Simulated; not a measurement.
```sh
dft run in.yaml --threads 2 --pin off --events-out ev --progress --plain --max-ram 4352MiB
```

```yaml
crystal:
  periodic: [false, false, false]
  atoms:
    - {symbol: C, position_ang: [-0.047172, -0.009173, 0.018600]}
    - {symbol: Na, position_ang: [-1.504515, -0.189721, -1.678515]}
    - {symbol: H, position_ang: [0.234643, 0.917137, 0.538576]}
    - {symbol: H, position_ang: [0.514529, -0.831101, 0.484188]}
basis:
  gaussian: {orbitals: def2-TZVPP}
magnetization: {spin_polarized: true, initial_magnetization: 1}
hamiltonian: {xc: {name: wB97M-V}}
```

Describe the molecule in this file.

The molecule is CH₂Na. The point group is C2v. It is an open-shell species. All atoms lie on one plane. Coordination: 1 C trigonal planar.

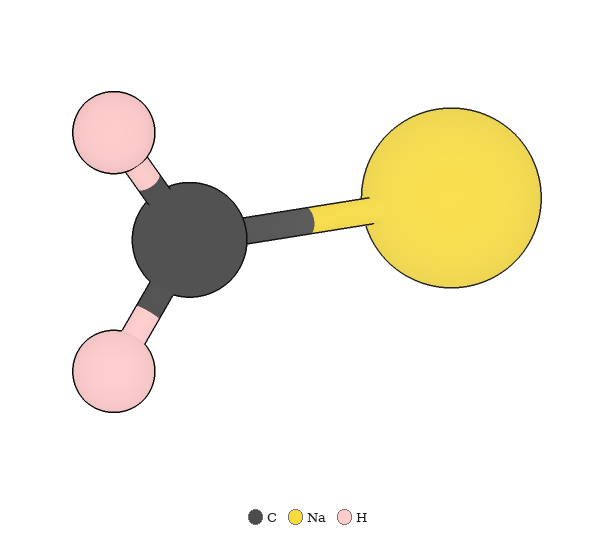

Run time: the wB97M-V/def2-TZVPP run behind this (4 atoms in its input) took 8.5 s of wall time on 2 threads of Arm Neoverse N1. The host was shared, so the time is rough. The program was a development build.
